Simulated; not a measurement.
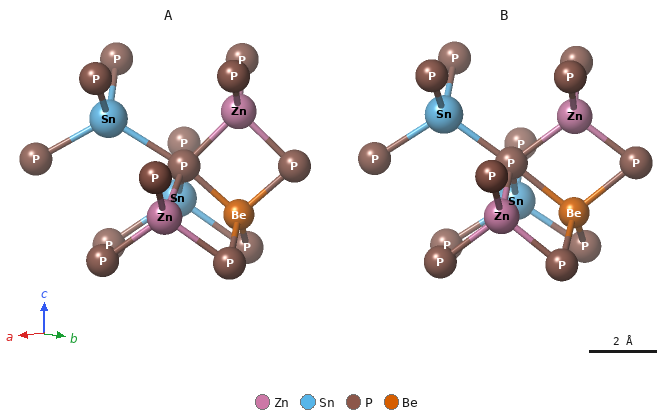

Two geometries of a defect cell of composition Zn₁₆Sn₁₆P₃₂Be, drawn at one scale. One is the start of a relaxation, the other its converged end. Style: ball-and-stick. Shown: the atoms within 4.2 Å of the atom that moves most (axes of the cell of the calculation (origin shifted)), from a free direction.

The calculation used DFT, PBEsol, PAW, plane waves. (plane-wave cutoff 420 eV; k-point mesh 1 × 1 × 1; mesh shifted by (0.25, 0.25, 0.25); no spin polarisation; atoms relaxed in a fixed cell; force threshold 0.03 eV/Å; at most 80 steps)

Which of the two is the end point?

Answer. Structure A is the relaxed one. The atoms of the start lie slightly off their symmetric places, so part of the fall in energy undoes that. The atom that moves furthest is a P atom (0.28 Å along [−2 3 −1]). By element the largest moves are P 0.28 Å, Sn 0.17 Å, Zn 0.15 Å, Be 0.07 Å. The cell stays as it was. Near-neighbour distances that change, for instance: Be–P 2.414 → 2.217 Å, P–Sn 2.509 → 2.698 Å, Be–P 2.421 → 2.247 Å, Be–P 2.468 → 2.304 Å. Among the angles between lasting bonds that change: P–Zn–P 106.0° → 90.5°, Sn–P–Sn 106.2° → 93.0°, Zn–P–Be 75.1° → 86.7°. Over 5 geometry steps the energy falls by 0.978 eV per cell of the calculation. The largest force component goes from 1.2 to 0.025 eV/Å. The run took 5 s on 1 × NVIDIA GB200 with 8 threads of Arm Neoverse-V2, peak memory 2 GiB.
